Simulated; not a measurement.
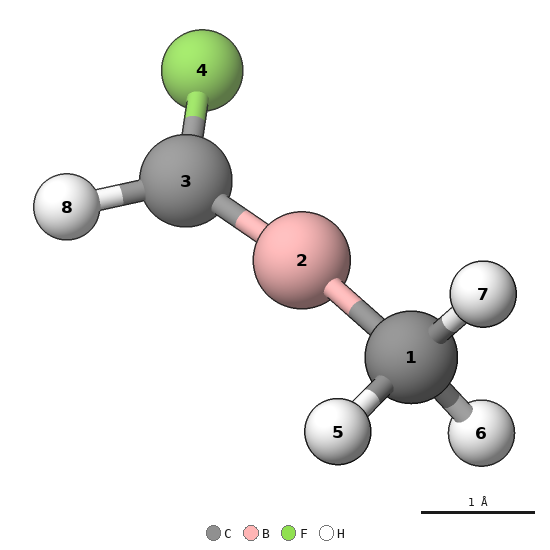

Numbered structure. The geometry was computed by an optimisation with PBE-D4/def2-SVP. No frequency run is at hand to confirm it as a minimum.

What is the geometry at C3?

C3 has 3 neighbours (B2 at 1.42, F4 at 1.36, H8 at 1.11 Å); the arrangement is trigonal planar.

How are the neighbours of atom 1 arranged?

C1 has 4 neighbours (B2 at 1.53, H5 at 1.12, H6 at 1.11, H7 at 1.11 Å); the arrangement is tetrahedral.

How are the neighbours of atom 2 arranged?

B2 has 2 neighbours (C1 at 1.53, C3 at 1.42 Å); the arrangement is linear.

Cost: the run behind this (8 atoms in its input) took 38 s of wall time on 2 threads of Arm Neoverse V1. The host was shared, so the time is rough. The program was a development build.
